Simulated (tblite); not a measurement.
Run report: C$_{4}$H$_{14}$AlBO, geometry relaxation (part 1 of 3)

- system: C$_{4}$H$_{14}$AlBO
- method: GFN2-xTB geometry optimisation, gas phase (tblite 0.8.0)

It belongs to a series of runs on one base structure; here: H on C replaced by BMe2.

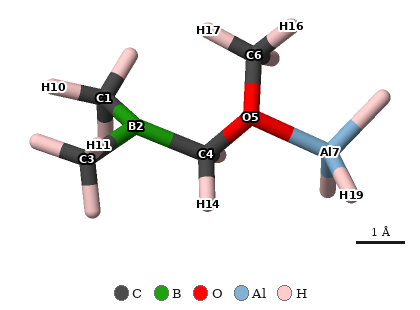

*The input geometry (stick view, seen at a tilt; atoms are numbered from 1 in the order of the input). Sticks mark near contacts.*

### Key numbers

- outcome: converged
- total energy: −601.1950 eV
- hardware: 1 CPU thread, shared host
- wall time: 2.6 s
- peak memory: 0.18 GiB

### Input file
```
{"job": {"kind": "relax", "xc": "GFN2-xTB", "basis": "xTB"}, "charge": 0, "multiplicity": 1}
C     -1.775600     1.562100    -0.068000
B     -1.295900     0.086200     0.215100
C     -2.469300    -0.992800     0.367600
C      0.090300    -0.368500    -0.460400
O      1.102200    -0.546200     0.498300
C      1.386300     0.614500     1.205900
Al     2.643700    -0.988100    -0.407300
H     -1.817700     1.679700    -1.181000
H     -1.095500     2.285700     0.387800
H     -2.830400     1.667100     0.350700
H     -2.257400    -1.673200     1.216300
H     -2.507800    -1.586300    -0.552200
H     -3.431100    -0.446900     0.593000
H     -0.053500    -1.290800    -1.053300
H      0.410100     0.441300    -1.142600
H      2.206600     0.427300     1.963000
H      0.501700     1.063600     1.690200
H      1.804100     1.346700     0.489400
H      2.885500    -2.573000    -0.401900
H      2.572200    -0.381600    -1.858100
H      3.922700    -0.309900     0.301800
```

The first line tells a small driver script what to run in tblite; the rest is the geometry in Å.

Launch command:
```bash
OMP_NUM_THREADS=1 python <driver script> task.json out
```

### Log
```
step      E/eV     max force
  0    -599.70216    2.772
  1    -600.05312    2.079
  2    -600.32325    0.937
  3    -600.39840    0.570
  4    -600.45973    0.447
  5    -600.49239    0.433
  6    -600.52247    0.390
  7    -600.54425    0.338
  8    -600.55870    0.299
  9    -600.56923    0.226
 10    -600.58060    0.347
 11    -600.59309    0.398
 12    -600.60589    0.303
 13    -600.61725    0.236
 14    -600.62720    0.196
 15    -600.63711    0.302
 16    -600.64753    0.310
 17    -600.65887    0.283
 18    -600.67162    0.275
 19    -600.68498    0.349
 20    -600.69781    0.405
 21    -600.70854    0.269
 22    -600.71635    0.182
 23    -600.72360    0.192
 24    -600.73312    0.318
 25    -600.74556    0.372
 26    -600.76133    0.394
 27    -600.78066    0.435
 28    -600.80115    0.371
 29    -600.81746    0.341
 30    -600.82828    0.268
 31    -600.83469    0.373
 32    -600.84327    0.236
 33    -600.85149    0.219
 34    -600.85736    0.217
 35    -600.86205    0.227
 36    -600.86664    0.205
 37    -600.87230    0.175
 38    -600.87654    0.153
 39    -600.87927    0.109
 40    -600.88132    0.129
 41    -600.88418    0.155
 42    -600.88860    0.242
 43    -600.89438    0.257
 44    -600.90050    0.189
 45    -600.90609    0.209
 46    -600.91105    0.197
 47    -600.91577    0.162
 48    -600.91976    0.122
 49    -600.92254    0.102
 50    -600.92458    0.098
 51    -600.92655    0.129
 52    -600.92897    0.139
 53    -600.93238    0.153
 54    -600.93574    0.138
 55    -600.93903    0.136
 56    -600.94364    0.147
 57    -600.94830    0.157
 58    -600.95265    0.147
 59    -600.95651    0.136
 60    -600.96037    0.143
 61    -600.96433    0.166
 62    -600.96775    0.145
 63    -600.97063    0.144
 64    -600.97294    0.129
 65    -600.97531    0.104
 66    -600.97856    0.160
 67    -600.98313    0.196
 68    -600.98891    0.200
 69    -600.99694    0.190
 70    -601.00634    0.201
 71    -601.01543    0.175
 72    -601.02267    0.244
 73    -601.02393    0.361
 74    -601.03543    0.209
 75    -601.04331    0.198
 76    -601.05395    0.292
 77    -601.05871    0.225
 78    -601.06409    0.136
 79    -601.07016    0.149
 80    -601.07745    0.139
 81    -601.08035    0.243
 82    -601.08368    0.107
 83    -601.08565    0.087
 84    -601.08726    0.083
 85    -601.08848    0.091
 86    -601.08964    0.107
 87    -601.09105    0.106
 88    -601.09306    0.078
 89    -601.09435    0.071
 90    -601.09591    0.066
 91    -601.09697    0.059
 92    -601.09784    0.057
 93    -601.09856    0.051
 94    -601.09919    0.051
 95    -601.09965    0.056
 96    -601.10001    0.043
 97    -601.10032    0.043
 98    -601.10063    0.042
 99    -601.10089    0.062
100    -601.10115    0.061
101    -601.10139    0.041
102    -601.10162    0.035
103    -601.10183    0.033
104    -601.10207    0.047
105    -601.10240    0.053
106    -601.10285    0.046
107    -601.10330    0.048
108    -601.10365    0.040
109    -601.10393    0.043
110    -601.10429    0.055
111    -601.10477    0.055
112    -601.10531    0.042
113    -601.10573    0.041
114    -601.10603    0.035
115    -601.10631    0.043
116    -601.10670    0.049
117    -601.10720    0.056
118    -601.10775    0.065
119    -601.10830    0.054
120    -601.10894    0.052
121    -601.10980    0.072
122    -601.11104    0.091
123    -601.11273    0.100
124    -601.11485    0.119
125    -601.11738    0.141
126    -601.12020    0.136
127    -601.12142    0.188
128    -601.12472    0.148
129    -601.12700    0.106
130    -601.13067    0.118
131    -601.13229    0.100
132    -601.13547    0.083
133    -601.13690    0.140
134    -601.13795    0.127
135    -601.14006    0.096
136    -601.14259    0.075
137    -601.14513    0.089
138    -601.14706    0.100
139    -601.14952    0.122
140    -601.15284    0.125
141    -601.15613    0.138
142    -601.15864    0.176
143    -601.16122    0.121
144    -601.16469    0.153
145    -601.16597    0.192
146    -601.16821    0.211
147    -601.17050    0.148
148    -601.17232    0.072
149    -601.17340    0.074
150    -601.17401    0.059
151    -601.17481    0.058
152    -601.17595    0.082
153    -601.17727    0.091
154    -601.17835    0.108
155    -601.17948    0.098
156    -601.18095    0.088
157    -601.18233    0.080
158    -601.18331    0.058
159    -601.18396    0.055
160    -601.18442    0.064
161    -601.18477    0.046
162    -601.18511    0.037
163    -601.18537    0.032
164    -601.18565    0.036
165    -601.18591    0.032
166    -601.18616    0.034
167    -601.18638    0.031
168    -601.18658    0.032
169    -601.18674    0.034
170    -601.18688    0.033
171    -601.18700    0.029
172    -601.18712    0.025
173    -601.18725    0.026
174    -601.18736    0.025
175    -601.18745    0.022
176    -601.18755    0.028
177    -601.18765    0.034
178    -601.18776    0.037
179    -601.18790    0.035
180    -601.18807    0.031
181    -601.18829    0.034
182    -601.18857    0.042
183    -601.18896    0.045
184    -601.18942    0.059
185    -601.18988    0.050
186    -601.19022    0.053
187    -601.19057    0.039
188    -601.19086    0.029
189    -601.19124    0.039
190    -601.19170    0.039
191    -601.19213    0.040
192    -601.19241    0.057
193    -601.19272    0.061
194    -601.19305    0.039
195    -601.19335    0.038
196    -601.19357    0.044
197    -601.19389    0.038
198    -601.19426    0.046
199    -601.19458    0.033
200    -601.19475    0.021
201    -601.19481    0.019
202    -601.19487    0.015
203    -601.19491    0.014
204    -601.19495    0.009
```

### Trajectory as extended XYZ (Å, eV, eV/Å), 23 of the 205 frames kept, from step=0 to step=204
```
21
Properties=species:S:1:pos:R:3:forces:R:3 step=0 energy=-599.70216
C    -1.7756    1.5621   -0.0680   -0.9720  -0.3360   0.5850
B    -1.2959    0.0862    0.2151   -1.2730  -0.5390  -1.5880
C    -2.4693   -0.9928    0.3676    0.1920   0.7810   1.1460
C     0.0903   -0.3685   -0.4604   -1.0730   0.6780  -0.2130
O     1.1022   -0.5462    0.4983    0.5540  -1.0900   0.7140
C     1.3863    0.6145    1.2059    0.8800   1.1840   0.7100
Al    2.6437   -0.9881   -0.4073    2.4310  -1.0310  -0.8440
H    -1.8177    1.6797   -1.1810    0.0700   0.1740   1.0790
H    -1.0955    2.2857    0.3878   -0.4200   0.2660  -0.4390
H    -2.8304    1.6671    0.3507    1.3920   0.4600  -0.6550
H    -2.2574   -1.6732    1.2163   -0.3050   0.1410  -0.5720
H    -2.5078   -1.5863   -0.5522   -0.3010   0.1560   0.4310
H    -3.4311   -0.4469    0.5930    0.8230  -1.0520  -0.4340
H    -0.0535   -1.2908   -1.0533    0.4520   0.1820   0.3030
H     0.4101    0.4413   -1.1426    0.0320  -0.2620  -0.2220
H     2.2066    0.4273    1.9630   -0.9210  -0.0630  -0.6990
H     0.5017    1.0636    1.6902    0.1810  -0.3770  -0.0310
H     1.8041    1.3467    0.4894   -0.0690   0.1720   0.2630
H     2.8855   -2.5730   -0.4019   -0.6480   0.2560   0.1890
H     2.5722   -0.3816   -1.8581   -0.5080   0.1750  -0.0060
H     3.9227   -0.3099    0.3018   -0.5190   0.1240   0.2830
21
Properties=species:S:1:pos:R:3:forces:R:3 step=9 energy=-600.56923
C    -1.8108    1.5825   -0.0521    0.1250  -0.1040   0.0030
B    -1.3753    0.0730    0.0962   -0.0400   0.0000  -0.2220
C    -2.4783   -1.0084    0.3948    0.0810   0.0240  -0.0680
C     0.0881   -0.3531   -0.4660    0.0240  -0.0010   0.0680
O     1.1644   -0.5348    0.4809   -0.0480   0.1500  -0.0640
C     1.4172    0.6509    1.2087   -0.0330  -0.0410  -0.0470
Al    2.8662   -1.0595   -0.5060   -0.1240  -0.0200   0.1590
H    -1.8353    1.7634   -1.1316   -0.0730   0.0820   0.1030
H    -1.1182    2.3212    0.3526   -0.0290  -0.0830  -0.0420
H    -2.8028    1.7927    0.3422    0.0720   0.0530  -0.0310
H    -2.2444   -1.6954    1.2078    0.0710   0.0520  -0.0740
H    -2.5811   -1.6297   -0.5002   -0.0290   0.0010   0.1460
H    -3.4500   -0.5625    0.6020    0.0390  -0.1190   0.0340
H     0.0485   -1.3078   -1.0060    0.0060   0.0640   0.0470
H     0.4331    0.4090   -1.1828   -0.1220  -0.0830  -0.0590
H     2.1703    0.4114    1.9529    0.0840   0.0160   0.0560
H     0.5094    1.0130    1.6975   -0.0260  -0.0840  -0.0030
H     1.8053    1.4164    0.5305    0.0200   0.1380   0.0910
H     2.7665   -2.6293   -0.3765   -0.0710   0.1600  -0.0320
H     2.5021   -0.3605   -1.8832    0.1100  -0.0620   0.0150
H     3.9161   -0.2755    0.3927   -0.0350  -0.1420  -0.0800
21
Properties=species:S:1:pos:R:3:forces:R:3 step=19 energy=-600.68498
C    -1.8022    1.5992   -0.0851    0.0610  -0.1360   0.0480
B    -1.4155    0.0731   -0.0098    0.3300  -0.0470  -0.1030
C    -2.4498   -1.0493    0.3666    0.1250   0.1230  -0.0400
C     0.0751   -0.3350   -0.5245    0.0770   0.0030   0.0290
O     1.2049   -0.3937    0.3921   -0.1040   0.1470  -0.1770
C     1.4009    0.7216    1.2441   -0.0880  -0.0930  -0.0840
Al    2.8181   -1.0741   -0.4896   -0.0710  -0.0320   0.0990
H    -1.8885    1.8904   -1.1362   -0.0250  -0.0590   0.1150
H    -1.0297    2.2473    0.3309   -0.1120   0.0160  -0.0300
H    -2.7509    1.8269    0.3939    0.0300   0.1000  -0.0140
H    -2.0505   -1.6582    1.1795   -0.1010  -0.0290  -0.0520
H    -2.6217   -1.7358   -0.4658    0.1070   0.0640   0.0940
H    -3.4191   -0.6577    0.6639    0.0020  -0.0690   0.0740
H     0.0791   -1.3479   -0.9556    0.0220   0.1690   0.0170
H     0.3390    0.3638   -1.3371    0.0300  -0.1390   0.0780
H     2.1758    0.4297    1.9521   -0.0290  -0.0290   0.0140
H     0.4752    0.9535    1.7745    0.0100   0.0480   0.0140
H     1.7699    1.5903    0.6905   -0.1870   0.0180  -0.0140
H     2.5559   -2.6026   -0.3604   -0.1130  -0.1120   0.0190
H     2.6092   -0.4080   -1.8894    0.0100   0.0660  -0.1670
H     3.9158   -0.4165    0.4196    0.0270  -0.0100   0.0760
21
Properties=species:S:1:pos:R:3:forces:R:3 step=28 energy=-600.80115
C    -1.7559    1.6021   -0.0476   -0.0100  -0.0620  -0.0670
B    -1.3398    0.0880   -0.0353    0.3100  -0.0270   0.0590
C    -2.3235   -1.0562    0.3930    0.0980   0.0360  -0.0570
C     0.1215   -0.2979   -0.6259   -0.1370  -0.0220  -0.0260
O     1.2612   -0.2137    0.2618   -0.2770   0.0750  -0.1630
C     1.3007    0.7965    1.2486   -0.0680  -0.1060  -0.0900
Al    2.7202   -1.1127   -0.4923    0.1450  -0.2370   0.1310
H    -1.9307    1.8638   -1.0932    0.0490   0.0820  -0.0040
H    -0.9770    2.2749    0.3109   -0.1110   0.0090  -0.0850
H    -2.6806    1.8235    0.4758    0.0100   0.0210   0.1060
H    -1.9080   -1.6912    1.1743    0.0790   0.0410   0.0170
H    -2.4761   -1.7301   -0.4515   -0.1060   0.0320   0.0320
H    -3.2885   -0.6971    0.7402   -0.0320  -0.0780  -0.0580
H     0.1464   -1.3453   -0.9599    0.0500   0.0580   0.0390
H     0.3377    0.3019   -1.5261   -0.0360   0.0470   0.1940
H     2.1194    0.4657    1.8856    0.0870   0.3480   0.0950
H     0.3766    0.8590    1.8331    0.0200  -0.2070  -0.1000
H     1.5063    1.7773    0.8067    0.0590  -0.0860   0.0780
H     2.2043   -2.6048   -0.3209   -0.0400   0.1090  -0.0710
H     2.7373   -0.4667   -1.9301   -0.0380  -0.0270  -0.0570
H     3.8395   -0.6200    0.5072   -0.0500  -0.0030   0.0280
21
Properties=species:S:1:pos:R:3:forces:R:3 step=37 energy=-600.87230
C    -1.7319    1.6088   -0.0334   -0.0410   0.0080   0.0070
B    -1.2796    0.1072   -0.0268    0.1590  -0.0470  -0.0550
C    -2.2313   -1.0584    0.4056   -0.0120   0.0390   0.0040
C     0.1505   -0.2654   -0.6671    0.0150  -0.0110  -0.0760
O     1.3147   -0.1114    0.1721   -0.1300   0.0050   0.0310
C     1.2414    0.8155    1.2276    0.0350   0.0660  -0.0060
Al    2.6849   -1.1719   -0.4758    0.0300  -0.1120   0.0650
H    -1.9607    1.8649   -1.0686   -0.1040   0.0100  -0.0230
H    -0.9706    2.3226    0.2670    0.0580   0.0100   0.0290
H    -2.6238    1.8002    0.5549   -0.0550   0.0550  -0.0080
H    -1.7771   -1.6903    1.1685    0.0210   0.0130  -0.0190
H    -2.4037   -1.7176   -0.4436   -0.0090  -0.0540  -0.0180
H    -3.2003   -0.7327    0.7715   -0.0340  -0.0180   0.0450
H     0.1995   -1.3199   -0.9768   -0.0090   0.1000   0.0100
H     0.3075    0.3245   -1.5816    0.0200   0.0610   0.0860
H     2.1069    0.6274    1.8610    0.0300  -0.0740   0.0060
H     0.3189    0.6788    1.7972    0.0430  -0.0120   0.0480
H     1.3088    1.8456    0.8685   -0.1090   0.0210  -0.0790
H     1.9711   -2.5812   -0.3335    0.0760  -0.0160  -0.0010
H     2.7990   -0.5705   -1.9287    0.0200  -0.0230  -0.0440
H     3.7668   -0.7593    0.5966   -0.0070  -0.0180  -0.0010
21
Properties=species:S:1:pos:R:3:forces:R:3 step=46 energy=-600.91105
C    -1.7565    1.6209   -0.0314   -0.0530   0.0130   0.0120
B    -1.2692    0.1308   -0.0406    0.0560  -0.0840  -0.0970
C    -2.1870   -1.0534    0.4031   -0.0500  -0.0090   0.0360
C     0.1658   -0.2066   -0.6931    0.0010   0.0020  -0.0560
O     1.3052   -0.1316    0.1838   -0.0650   0.0250  -0.0050
C     1.2071    0.8178    1.2158    0.1090   0.0110   0.0240
Al    2.6790   -1.2452   -0.4457   -0.0140  -0.0560   0.0700
H    -2.0642    1.8643   -1.0486    0.0080   0.0310  -0.0590
H    -0.9854    2.3391    0.2292    0.0190   0.0840  -0.0480
H    -2.6190    1.8134    0.5981   -0.0480  -0.0240   0.0790
H    -1.6886   -1.6688    1.1512   -0.0110  -0.0440  -0.0060
H    -2.3833   -1.7192   -0.4352    0.0630  -0.0550  -0.0390
H    -3.1511   -0.7508    0.7980   -0.0480   0.0110   0.0960
H     0.2155   -1.2392   -1.0679   -0.0290   0.1480  -0.1270
H     0.3494    0.4749   -1.5370    0.0130  -0.0990   0.0070
H     2.1293    0.7345    1.7847    0.1020  -0.0150   0.0740
H     0.3504    0.5970    1.8607    0.0270   0.0470  -0.0150
H     1.1267    1.8356    0.8204   -0.0170  -0.0680  -0.0020
H     1.9837   -2.6578   -0.3316   -0.0450   0.0070   0.0420
H     2.8471   -0.6946   -1.9135   -0.0070   0.0480   0.0030
H     3.7362   -0.8444    0.6537   -0.0110   0.0260   0.0110
```

Hardware used: one thread of Arm Neoverse N1. The machine was shared with other jobs.
